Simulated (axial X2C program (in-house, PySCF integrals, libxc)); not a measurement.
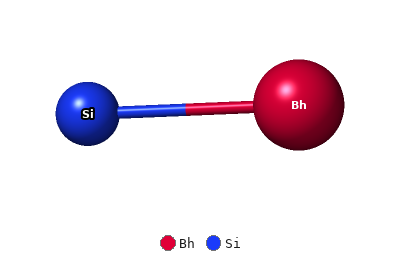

Figure 1. The molecule at the reference distance of 2.259 Å.

## Run report: BhSi, relativistic diatomic calculation

- system: BhSi, single determinant with Ω = 3/2.
- method: PBE0, two-component X2C with atomic mean-field Coulomb and Gaunt terms, Bh dyall-cv3z, Si dyall-v3z (cores contracted) (axial X2C program (in-house, PySCF integrals, libxc))

**What the run reported**

- outcome: not converged in a step after the SCF shown
- hardware: 1 thread of INTEL XEON PLATINUM @ 2.30GHz (Emerald Rapids), 24 GiB of memory available, shared host
- wall time: 13 s
- peak memory: 0.75 GiB

**Diagnosis**

The SCF whose log is shown converged, but a later step did not. The run therefore gave no full result.

**Input**
```
{"zs": [107, 14], "q": 0, "bas": ["dyall-cv3z", "dyall-v3z"], "levels": ["PBE0", "HF", "LDA"], "cc": true, "r0": 2.57, "thr": -1.0, "nmax": 90, "npts": 10, "nst": 2, "ntry": 6}
```

The line is the task of a batch: nuclear charges, charge, bases, the levels to run, a first guess of the distance and further settings. This report covers PBE0 with spin-orbit coupling. The log is that of the reference distance 2.259 Å, started from orbitals converged before.

Launched within a batch (the task file carries these settings):
```bash
python <driver script> task.json out
```

**Output**
```
two-component X2C + atomic mean field  PBE0
basis functions 267  fitting functions 1240  grid points 5079
iter        total energy     max residual
   1     -42001.254275600     1.81e-05
   2     -42001.254275614     1.58e-05
   3     -42001.254275621     1.08e-05
converged
one-electron -57274.01692725  Coulomb 15651.15744159  exact exchange -165.72744551  xc functional -510.78994572  nuclear repulsion 350.91078440  atomic mean-field constant -52.78818314
```

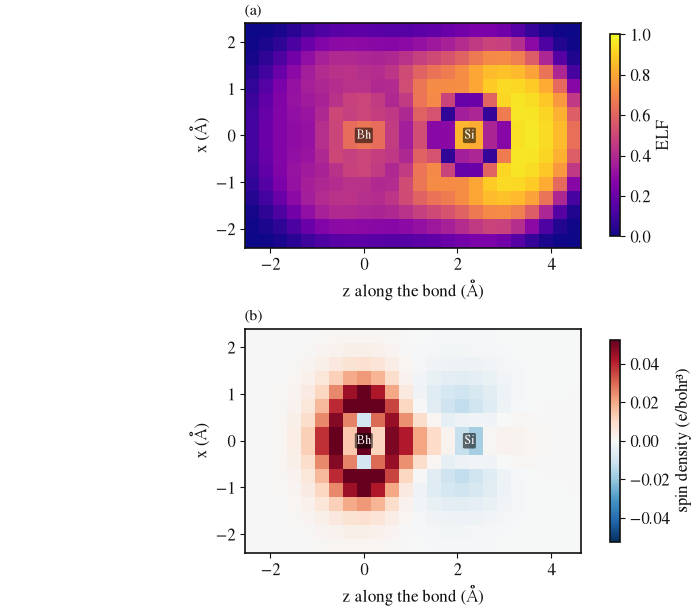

Figure 2. (a) electron localisation function; (b) spin density, in a plane that holds the axis, at 2.26 Å, on points 0.3 Å apart (one half computed, the other mirrored); the structure near the nuclei is finer than these points.

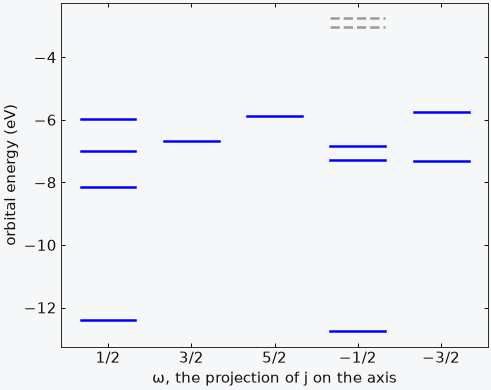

Figure 3. Orbital energies near the frontier at 2.26 Å, filled (solid) and empty (dashed). The highest filled spinor (−3/2; 47 % Bh d, 43 % Si p) lies at −5.75 eV, the lowest empty one (−1/2; 34 % Bh d, 28 % Bh s) at −3.02 eV.
